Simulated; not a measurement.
# Molecular dynamics of GaH$_{3}$Cl$_{2}$ (part 3 of 5)

Continued. System: GaH$_{3}$Cl$_{2}$. Method: RKS PBE-D4/def2-SVP. It belongs to a series of runs on one base structure; here: dynamics from the highest image of the converged band.

Geometry of the input (Å):
```
Ga 0.1217  -0.2389  -0.0758
H  0.1113  0.2735  1.5463
Cl 2.1012  -0.0149  -0.9043
H  -1.2099  -0.1545  -0.8787
Cl 0.1012  -2.3178  1.3273
H  0.1074  -0.8594  1.7592
```

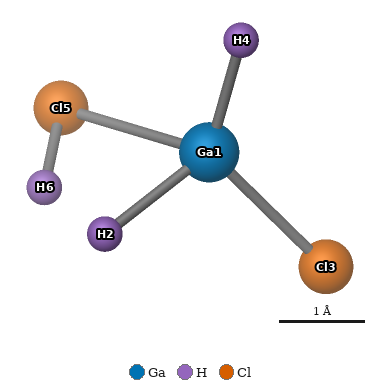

Figure 1. The geometry at step 39 of the log (ball-and-stick view, seen at a tilt; atoms are numbered from 1 in the order of the input).

Trajectory as extended XYZ, continued
```
6
Properties=species:S:1:pos:R:3:forces:R:3 step=5 time_fs=2.5 energy=-77440.25785 temperature=212.8
Ga    0.1211   -0.2424   -0.0747    0.7159   0.3991   0.6281
H     0.1604    0.3336    1.5565   -0.0926  -0.3041  -0.3891
Cl    2.0986   -0.0161   -0.9012    0.0755  -0.0349  -0.0730
H    -1.1658   -0.1683   -0.8485   -0.7364   0.0014  -0.4636
Cl    0.1021   -2.3100    1.3218   -0.0256  -0.2510   0.0045
H     0.1135   -0.8999    1.7292    0.0632   0.1895   0.2932
6
Properties=species:S:1:pos:R:3:forces:R:3 step=7 time_fs=3.5 energy=-77440.23341 temperature=165.9
Ga    0.1210   -0.2437   -0.0742    0.8660   0.5417   0.7494
H     0.1788    0.3534    1.5552   -0.1294  -0.3756  -0.4800
Cl    2.0976   -0.0165   -0.9000    0.1039  -0.0475  -0.1030
H    -1.1581   -0.1738   -0.8427   -0.8880  -0.0053  -0.5604
Cl    0.1025   -2.3070    1.3196   -0.0318  -0.3686   0.0079
H     0.1169   -0.9135    1.7211    0.0793   0.2553   0.3860
6
Properties=species:S:1:pos:R:3:forces:R:3 step=9 time_fs=4.5 energy=-77440.22140 temperature=142.8
Ga    0.1210   -0.2449   -0.0735    0.8565   0.6623   0.7512
H     0.1960    0.3697    1.5494   -0.1638  -0.4176  -0.5223
Cl    2.0967   -0.0170   -0.8988    0.1326  -0.0585  -0.1339
H    -1.1588   -0.1794   -0.8422   -0.8801  -0.0180  -0.5609
Cl    0.1029   -2.3041    1.3174   -0.0362  -0.4719   0.0169
H     0.1210   -0.9247    1.7167    0.0910   0.3037   0.4490
6
Properties=species:S:1:pos:R:3:forces:R:3 step=11 time_fs=5.5 energy=-77440.22463 temperature=148.8
Ga    0.1211   -0.2461   -0.0728    0.6875   0.7533   0.6336
H     0.2116    0.3820    1.5387   -0.1943  -0.4308  -0.5123
Cl    2.0957   -0.0175   -0.8977    0.1616  -0.0676  -0.1656
H    -1.1678   -0.1851   -0.8470   -0.7145  -0.0345  -0.4660
Cl    0.1032   -2.3013    1.3152   -0.0387  -0.5433   0.0360
H     0.1259   -0.9330    1.7166    0.0983   0.3230   0.4743
6
Properties=species:S:1:pos:R:3:forces:R:3 step=12 time_fs=6.0 energy=-77440.23044 temperature=159.9
Ga    0.1212   -0.2466   -0.0723    0.5558   0.7854   0.5371
H     0.2188    0.3866    1.5314   -0.2076  -0.4267  -0.4871
Cl    2.0953   -0.0177   -0.8971    0.1761  -0.0714  -0.1815
H    -1.1750   -0.1881   -0.8511   -0.5856  -0.0430  -0.3906
Cl    0.1034   -2.2999    1.3141   -0.0391  -0.5628   0.0506
H     0.1287   -0.9361    1.7182    0.1003   0.3185   0.4715
6
Properties=species:S:1:pos:R:3:forces:R:3 step=14 time_fs=7.0 energy=-77440.24463 temperature=187.1
Ga    0.1215   -0.2476   -0.0715    0.2375   0.8197   0.2915
H     0.2315    0.3928    1.5135   -0.2290  -0.3971  -0.3960
Cl    2.0944   -0.0183   -0.8960    0.2050  -0.0775  -0.2129
H    -1.1933   -0.1944   -0.8620   -0.2762  -0.0581  -0.2083
Cl    0.1038   -2.2973    1.3120   -0.0378  -0.5651   0.0917
H     0.1351   -0.9398    1.7249    0.1005   0.2780   0.4340
6
Properties=species:S:1:pos:R:3:forces:R:3 step=16 time_fs=8.0 energy=-77440.25467 temperature=206.3
Ga    0.1218   -0.2485   -0.0705   -0.1007   0.8131   0.0058
H     0.2420    0.3951    1.4919   -0.2425  -0.3390  -0.2523
Cl    2.0936   -0.0188   -0.8950    0.2334  -0.0819  -0.2432
H    -1.2142   -0.2012   -0.8749    0.0477  -0.0680  -0.0164
Cl    0.1041   -2.2949    1.3098   -0.0333  -0.5209   0.1490
H     0.1425   -0.9409    1.7356    0.0955   0.1967   0.3572
6
Properties=species:S:1:pos:R:3:forces:R:3 step=18 time_fs=9.0 energy=-77440.25479 temperature=206.6
Ga    0.1221   -0.2493   -0.0696   -0.4094   0.7694  -0.2904
H     0.2503    0.3943    1.4679   -0.2468  -0.2542  -0.0620
Cl    2.0928   -0.0194   -0.8941    0.2607  -0.0850  -0.2715
H    -1.2346   -0.2087   -0.8880    0.3358  -0.0719   0.1546
Cl    0.1044   -2.2926    1.3077   -0.0253  -0.4416   0.2206
H     0.1507   -0.9402    1.7498    0.0849   0.0833   0.2487
6
Properties=species:S:1:pos:R:3:forces:R:3 step=19 time_fs=9.5 energy=-77440.25067 temperature=198.6
Ga    0.1222   -0.2496   -0.0692   -0.5428   0.7363  -0.4353
H     0.2535    0.3929    1.4555   -0.2454  -0.2031   0.0469
Cl    2.0925   -0.0197   -0.8936    0.2738  -0.0861  -0.2847
H    -1.2438   -0.2127   -0.8940    0.4567  -0.0717   0.2263
Cl    0.1046   -2.2915    1.3067   -0.0198  -0.3944   0.2604
H     0.1551   -0.9394    1.7578    0.0775   0.0191   0.1863
6
Properties=species:S:1:pos:R:3:forces:R:3 step=21 time_fs=10.5 energy=-77440.23564 temperature=169.7
Ga    0.1224   -0.2502   -0.0683   -0.7576   0.6562  -0.7060
H     0.2582    0.3888    1.4314   -0.2362  -0.0889   0.2795
Cl    2.0918   -0.0203   -0.8928    0.2985  -0.0880  -0.3087
H    -1.2586   -0.2213   -0.9044    0.6430  -0.0680   0.3365
Cl    0.1049   -2.2894    1.3047   -0.0064  -0.2973   0.3445
H     0.1645   -0.9380    1.7751    0.0587  -0.1141   0.0543
6
Properties=species:S:1:pos:R:3:forces:R:3 step=23 time_fs=11.5 energy=-77440.21629 temperature=132.5
Ga    0.1224   -0.2507   -0.0676   -0.8966   0.5716  -0.9322
H     0.2607    0.3839    1.4100   -0.2204   0.0305   0.5083
Cl    2.0913   -0.0209   -0.8921    0.3204  -0.0893  -0.3290
H    -1.2673   -0.2304   -0.9116    0.7511  -0.0611   0.3994
Cl    0.1052   -2.2874    1.3027    0.0099  -0.2125   0.4283
H     0.1745   -0.9376    1.7929    0.0357  -0.2392  -0.0748
6
Properties=species:S:1:pos:R:3:forces:R:3 step=25 time_fs=12.5 energy=-77440.20003 temperature=101.3
Ga    0.1224   -0.2512   -0.0670   -0.9556   0.5020  -1.0858
H     0.2610    0.3792    1.3934   -0.2015   0.1381   0.6981
Cl    2.0908   -0.0215   -0.8914    0.3390  -0.0905  -0.3447
H    -1.2689   -0.2402   -0.9149    0.7802  -0.0527   0.4143
Cl    0.1055   -2.2854    1.3009    0.0278  -0.1560   0.5043
H     0.1848   -0.9395    1.8099    0.0101  -0.3409  -0.1861
6
Properties=species:S:1:pos:R:3:forces:R:3 step=27 time_fs=13.5 energy=-77440.19381 temperature=89.3
Ga    0.1222   -0.2515   -0.0665   -0.9310   0.4663  -1.1366
H     0.2594    0.3758    1.3834   -0.1838   0.2159   0.8129
Cl    2.0904   -0.0222   -0.8908    0.3535  -0.0914  -0.3552
H    -1.2631   -0.2505   -0.9144    0.7311  -0.0445   0.3814
Cl    0.1058   -2.2835    1.2993    0.0460  -0.1399   0.5652
H     0.1952   -0.9447    1.8252   -0.0157  -0.4065  -0.2676
6
Properties=species:S:1:pos:R:3:forces:R:3 step=28 time_fs=14.0 energy=-77440.19570 temperature=93.0
Ga    0.1221   -0.2517   -0.0663   -0.8865   0.4658  -1.1155
H     0.2580    0.3749    1.3813   -0.1765   0.2391   0.8332
Cl    2.0903   -0.0226   -0.8906    0.3591  -0.0918  -0.3584
H    -1.2575   -0.2557   -0.9127    0.6772  -0.0408   0.3470
Cl    0.1060   -2.2825    1.2985    0.0546  -0.1498   0.5878
H     0.2004   -0.9487    1.8320   -0.0279  -0.4226  -0.2941
6
Properties=species:S:1:pos:R:3:forces:R:3 step=30 time_fs=15.0 energy=-77440.20869 temperature=117.9
Ga    0.1217   -0.2520   -0.0661   -0.7332   0.5035  -0.9734
H     0.2538    0.3747    1.3831   -0.1660   0.2503   0.7922
Cl    2.0900   -0.0233   -0.8902    0.3671  -0.0923  -0.3604
H    -1.2417   -0.2666   -0.9070    0.5118  -0.0355   0.2425
Cl    0.1063   -2.2806    1.2971    0.0697  -0.2094   0.6139
H     0.2105   -0.9597    1.8433   -0.0494  -0.4166  -0.3147
6
Properties=species:S:1:pos:R:3:forces:R:3 step=32 time_fs=16.0 energy=-77440.22822 temperature=155.4
Ga    0.1212   -0.2522   -0.0660   -0.5003   0.5908  -0.7067
H     0.2480    0.3770    1.3923   -0.1605   0.2175   0.6494
Cl    2.0899   -0.0240   -0.8898    0.3708  -0.0926  -0.3571
H    -1.2210   -0.2778   -0.8989    0.2744  -0.0342   0.0930
Cl    0.1067   -2.2788    1.2958    0.0802  -0.3258   0.6106
H     0.2201   -0.9747    1.8517   -0.0646  -0.3556  -0.2892
6
Properties=species:S:1:pos:R:3:forces:R:3 step=34 time_fs=17.0 energy=-77440.24415 temperature=185.9
Ga    0.1207   -0.2523   -0.0659   -0.2073   0.7165  -0.3468
H     0.2407    0.3813    1.4077   -0.1580   0.1525   0.4312
Cl    2.0898   -0.0248   -0.8896    0.3710  -0.0926  -0.3493
H    -1.1977   -0.2894   -0.8900   -0.0185  -0.0382  -0.0922
Cl    0.1071   -2.2771    1.2947    0.0843  -0.5001   0.5749
H     0.2291   -0.9930    1.8573   -0.0714  -0.2381  -0.2177
6
Properties=species:S:1:pos:R:3:forces:R:3 step=35 time_fs=17.5 energy=-77440.24780 temperature=192.9
Ga    0.1204   -0.2523   -0.0660   -0.0492   0.7884  -0.1476
H     0.2365    0.3840    1.4171   -0.1569   0.1132   0.3052
Cl    2.0899   -0.0251   -0.8896    0.3699  -0.0925  -0.3440
H    -1.1859   -0.2953   -0.8858   -0.1760  -0.0424  -0.1923
Cl    0.1073   -2.2763    1.2942    0.0834  -0.6075   0.5450
H     0.2334   -1.0032    1.8592   -0.0713  -0.1592  -0.1663
6
Properties=species:S:1:pos:R:3:forces:R:3 step=37 time_fs=18.5 energy=-77440.24388 temperature=185.4
Ga    0.1199   -0.2523   -0.0660    0.2566   0.9377   0.2508
H     0.2269    0.3902    1.4378   -0.1535   0.0310   0.0439
Cl    2.0900   -0.0259   -0.8895    0.3660  -0.0919  -0.3315
H    -1.1640   -0.3074   -0.8790   -0.4814  -0.0544  -0.3882
Cl    0.1077   -2.2748    1.2934    0.0759  -0.8536   0.4639
H     0.2413   -1.0243    1.8621   -0.0637   0.0313  -0.0390
6
Properties=species:S:1:pos:R:3:forces:R:3 step=39 time_fs=19.5 energy=-77440.22812 temperature=155.2
Ga    0.1193   -0.2521   -0.0660    0.4952   1.0771   0.5954
H     0.2159    0.3966    1.4589   -0.1471  -0.0450  -0.2026
Cl    2.0902   -0.0268   -0.8895    0.3601  -0.0905  -0.3173
H    -1.1467   -0.3201   -0.8758   -0.7218  -0.0680  -0.5449
Cl    0.1081   -2.2735    1.2926    0.0623  -1.1176   0.3649
H     0.2487   -1.0452    1.8647   -0.0487   0.2440   0.1046
6
Properties=species:S:1:pos:R:3:forces:R:3 step=41 time_fs=20.5 energy=-77440.21051 temperature=121.5
Ga    0.1189   -0.2518   -0.0659    0.6062   1.1873   0.8302
H     0.2034    0.4027    1.4781   -0.1367  -0.1063  -0.4100
Cl    2.0905   -0.0276   -0.8896    0.3524  -0.0880  -0.3023
H    -1.1362   -0.3334   -0.8778   -0.8372  -0.0770  -0.6229
Cl    0.1086   -2.2726    1.2920    0.0475  -1.3548   0.2687
H     0.2557   -1.0637    1.8682   -0.0321   0.4388   0.2362
6
Properties=species:S:1:pos:R:3:forces:R:3 step=42 time_fs=21.0 energy=-77440.20464 temperature=110.3
Ga    0.1187   -0.2516   -0.0658    0.6024   1.2266   0.8955
H     0.1967    0.4054    1.4864   -0.1300  -0.1301  -0.4943
Cl    2.0907   -0.0280   -0.8896    0.3480  -0.0863  -0.2946
H    -1.1339   -0.3403   -0.8810   -0.8364  -0.0776  -0.6241
Cl    0.1088   -2.2722    1.2917    0.0419  -1.4461   0.2304
H     0.2590   -1.0715    1.8707   -0.0258   0.5135   0.2871
6
Properties=species:S:1:pos:R:3:forces:R:3 step=44 time_fs=22.0 energy=-77440.20306 temperature=107.2
Ga    0.1183   -0.2510   -0.0656    0.4781   1.2675   0.9178
H     0.1824    0.4098    1.4992   -0.1137  -0.1626  -0.6193
Cl    2.0911   -0.0289   -0.8899    0.3379  -0.0820  -0.2791
H    -1.1352   -0.3547   -0.8919   -0.7188  -0.0679  -0.5492
Cl    0.1093   -2.2718    1.2911    0.0397  -1.5431   0.1903
H     0.2655   -1.0832    1.8779   -0.0231   0.5881   0.3396
6
Properties=species:S:1:pos:R:3:forces:R:3 step=46 time_fs=23.0 energy=-77440.21407 temperature=128.3
Ga    0.1181   -0.2503   -0.0652    0.2322   1.2570   0.8139
H     0.1669    0.4126    1.5060   -0.0940  -0.1748  -0.6845
Cl    2.0917   -0.0298   -0.8902    0.3264  -0.0765  -0.2636
H    -1.1434   -0.3697   -0.9079   -0.4800  -0.0425  -0.3907
Cl    0.1098   -2.2718    1.2907    0.0541  -1.5055   0.2132
H     0.2718   -1.0895    1.8883   -0.0387   0.5423   0.3116
6
Properties=species:S:1:pos:R:3:forces:R:3 step=48 time_fs=24.0 energy=-77440.23018 temperature=159.1
Ga    0.1178   -0.2494   -0.0647   -0.0735   1.2015   0.6213
H     0.1506    0.4138    1.5064   -0.0719  -0.1664  -0.6912
Cl    2.0923   -0.0308   -0.8905    0.3136  -0.0702  -0.2480
H    -1.1561   -0.3852   -0.9277   -0.1808  -0.0048  -0.1870
Cl    0.1103   -2.2723    1.2902    0.0857  -1.3452   0.2987
H     0.2777   -1.0906    1.9017   -0.0730   0.3851   0.2063
6
Properties=species:S:1:pos:R:3:forces:R:3 step=50 time_fs=25.0 energy=-77440.24234 temperature=182.5
Ga    0.1176   -0.2483   -0.0642   -0.3785   1.1133   0.3785
H     0.1336    0.4134    1.5002   -0.0488  -0.1372  -0.6434
Cl    2.0930   -0.0317   -0.8910    0.2999  -0.0640  -0.2327
H    -1.1705   -0.4007   -0.9493    0.1185   0.0390   0.0214
Cl    0.1108   -2.2731    1.2899    0.1287  -1.1081   0.4272
H     0.2828   -1.0880    1.9170   -0.1198   0.1571   0.0489
6
Properties=species:S:1:pos:R:3:forces:R:3 step=51 time_fs=25.5 energy=-77440.24523 temperature=188.1
Ga    0.1174   -0.2477   -0.0638   -0.5165   1.0613   0.2476
H     0.1249    0.4127    1.4947   -0.0375  -0.1146  -0.6008
Cl    2.0934   -0.0322   -0.8912    0.2928  -0.0611  -0.2251
H    -1.1775   -0.4083   -0.9601    0.2541   0.0608   0.1175
Cl    0.1111   -2.2736    1.2898    0.1518  -0.9789   0.4989
H     0.2850   -1.0860    1.9249   -0.1447   0.0325  -0.0381
6
Properties=species:S:1:pos:R:3:forces:R:3 step=53 time_fs=26.5 energy=-77440.24469 temperature=187.2
Ga    0.1171   -0.2464   -0.0632   -0.7467   0.9501  -0.0219
H     0.1072    0.4105    1.4796   -0.0169  -0.0533  -0.4824
Cl    2.0943   -0.0332   -0.8917    0.2784  -0.0563  -0.2101
H    -1.1893   -0.4230   -0.9807    0.4806   0.1005   0.2805
Cl    0.1116   -2.2748    1.2896    0.1958  -0.7316   0.6399
H     0.2883   -1.0821    1.9403   -0.1912  -0.2094  -0.2060
6
Properties=species:S:1:pos:R:3:forces:R:3 step=55 time_fs=27.5 energy=-77440.23956 temperature=177.5
Ga    0.1166   -0.2450   -0.0626   -0.9062   0.8388  -0.2927
H     0.0894    0.4078    1.4599   -0.0007   0.0281  -0.3263
Cl    2.0952   -0.0341   -0.8923    0.2640  -0.0534  -0.1955
H    -1.1965   -0.4369   -0.9986    0.6380   0.1309   0.3963
Cl    0.1123   -2.2762    1.2896    0.2310  -0.5304   0.7591
H     0.2898   -1.0802    1.9537   -0.2261  -0.4140  -0.3408
6
Properties=species:S:1:pos:R:3:forces:R:3 step=57 time_fs=28.5 energy=-77440.23632 temperature=171.4
Ga    0.1161   -0.2434   -0.0620   -0.9919   0.7365  -0.5565
H     0.0716    0.4054    1.4371    0.0097   0.1254  -0.1428
Cl    2.0962   -0.0351   -0.8929    0.2498  -0.0525  -0.1811
H    -1.1977   -0.4494   -1.0128    0.7232   0.1487   0.4605
Cl    0.1130   -2.2778    1.2898    0.2525  -0.3999   0.8397
H     0.2891   -1.0822    1.9639   -0.2434  -0.5583  -0.4199
6
Properties=species:S:1:pos:R:3:forces:R:3 step=58 time_fs=29.0 energy=-77440.23724 temperature=173.2
Ga    0.1157   -0.2426   -0.0617   -1.0074   0.6911  -0.6821
H     0.0627    0.4046    1.4251    0.0124   0.1777  -0.0449
Cl    2.0967   -0.0356   -0.8933    0.2429  -0.0529  -0.1737
H    -1.1958   -0.4552   -1.0182    0.7392   0.1523   0.4730
Cl    0.1134   -2.2786    1.2900    0.2572  -0.3664   0.8613
H     0.2878   -1.0852    1.9675   -0.2444  -0.6018  -0.4336
6
Properties=species:S:1:pos:R:3:forces:R:3 step=60 time_fs=30.0 energy=-77440.24615 temperature=190.4
Ga    0.1149   -0.2409   -0.0612   -0.9850   0.6160  -0.9093
H     0.0450    0.4044    1.4010    0.0137   0.2830   0.1522
Cl    2.0978   -0.0367   -0.8940    0.2292  -0.0550  -0.1585
H    -1.1866   -0.4656   -1.0258    0.7191   0.1478   0.4584
Cl    0.1142   -2.2804    1.2906    0.2530  -0.3724   0.8589
H     0.2837   -1.0954    1.9716   -0.2299  -0.6194  -0.4017
6
Properties=species:S:1:pos:R:3:forces:R:3 step=62 time_fs=31.0 energy=-77440.26369 temperature=224.2
Ga    0.1140   -0.2391   -0.0609   -0.8930   0.5680  -1.0815
H     0.0275    0.4068    1.3783    0.0111   0.3773   0.3322
Cl    2.0990   -0.0377   -0.8947    0.2157  -0.0583  -0.1418
H    -1.1705   -0.4746   -1.0290    0.6303   0.1271   0.3907
Cl    0.1150   -2.2822    1.2914    0.2298  -0.4872   0.7851
H     0.2773   -1.1115    1.9720   -0.1940  -0.5270  -0.2848
6
Properties=species:S:1:pos:R:3:forces:R:3 step=64 time_fs=32.0 energy=-77440.28463 temperature=264.4
Ga    0.1130   -0.2372   -0.0607   -0.7344   0.5548  -1.1663
H     0.0101    0.4129    1.3588    0.0082   0.4449   0.4699
Cl    2.1002   -0.0388   -0.8955    0.2022  -0.0619  -0.1229
H    -1.1484   -0.4824   -1.0284    0.4748   0.0898   0.2703
Cl    0.1159   -2.2842    1.2924    0.1890  -0.7178   0.6314
H     0.2691   -1.1326    1.9697   -0.1398  -0.3097  -0.0825
6
Properties=species:S:1:pos:R:3:forces:R:3 step=65 time_fs=32.5 energy=-77440.29381 temperature=282.0
Ga    0.1124   -0.2363   -0.0607   -0.6321   0.5632  -1.1664
H     0.0014    0.4175    1.3506    0.0080   0.4641   0.5153
Cl    2.1008   -0.0393   -0.8959    0.1952  -0.0636  -0.1125
H    -1.1356   -0.4860   -1.0271    0.3734   0.0650   0.1912
Cl    0.1164   -2.2852    1.2930    0.1634  -0.8727   0.5259
H     0.2645   -1.1444    1.9681   -0.1079  -0.1560   0.0464
6
Properties=species:S:1:pos:R:3:forces:R:3 step=67 time_fs=33.5 energy=-77440.30507 temperature=303.7
Ga    0.1113   -0.2343   -0.0607   -0.3902   0.6113  -1.0713
H    -0.0159    0.4301    1.3381    0.0123   0.4673   0.5487
Cl    2.1021   -0.0404   -0.8968    0.1808  -0.0659  -0.0894
H    -1.1075   -0.4927   -1.0233    0.1310   0.0049   0.0009
Cl    0.1174   -2.2875    1.2942    0.1087  -1.2286   0.2760
H     0.2545   -1.1687    1.9656   -0.0426   0.2111   0.3351
6
Properties=species:S:1:pos:R:3:forces:R:3 step=69 time_fs=34.5 energy=-77440.30616 temperature=306.1
Ga    0.1100   -0.2322   -0.0609   -0.1197   0.6972  -0.8559
H    -0.0331    0.4471    1.3307    0.0247   0.4213   0.5022
Cl    2.1034   -0.0415   -0.8976    0.1656  -0.0665  -0.0635
H    -1.0782   -0.4994   -1.0195   -0.1438  -0.0653  -0.2164
Cl    0.1185   -2.2901    1.2956    0.0625  -1.5571   0.0280
H     0.2441   -1.1909    1.9663    0.0107   0.5703   0.6057
6
Properties=species:S:1:pos:R:3:forces:R:3 step=71 time_fs=35.5 energy=-77440.30469 temperature=303.6
Ga    0.1088   -0.2301   -0.0612    0.1407   0.8069  -0.5586
H    -0.0501    0.4681    1.3281    0.0451   0.3320   0.3864
Cl    2.1048   -0.0426   -0.8985    0.1493  -0.0649  -0.0355
H    -1.0503   -0.5067   -1.0178   -0.4115  -0.1360  -0.4289
Cl    0.1195   -2.2932    1.2969    0.0406  -1.7195  -0.1295
H     0.2338   -1.2078    1.9727    0.0358   0.7815   0.7660
6
Properties=species:S:1:pos:R:3:forces:R:3 step=73 time_fs=36.5 energy=-77440.31143 temperature=316.7
Ga    0.1075   -0.2278   -0.0616    0.3413   0.9178  -0.2460
H    -0.0666    0.4922    1.3292    0.0710   0.2123   0.2250
Cl    2.1062   -0.0437   -0.8994    0.1319  -0.0612  -0.0065
H    -1.0263   -0.5153   -1.0202   -0.6204  -0.1937  -0.5929
Cl    0.1206   -2.2967    1.2982    0.0493  -1.6142  -0.1237
H     0.2238   -1.2174    1.9863    0.0268   0.7390   0.7440
```

Run time: the PBE-D4/def2-SVP dynamics run behind this (6 atoms in its input) took 7.3 min on one thread of Arm Neoverse V1, with a peak memory of 0.12 GiB. Command: `dft run input.yaml --threads 1 --pin off --max-ram 2048MiB --backend cpu --events-out ev --progress --plain --runs-dir out`. The host was shared, so the time is rough. The program was a development build.
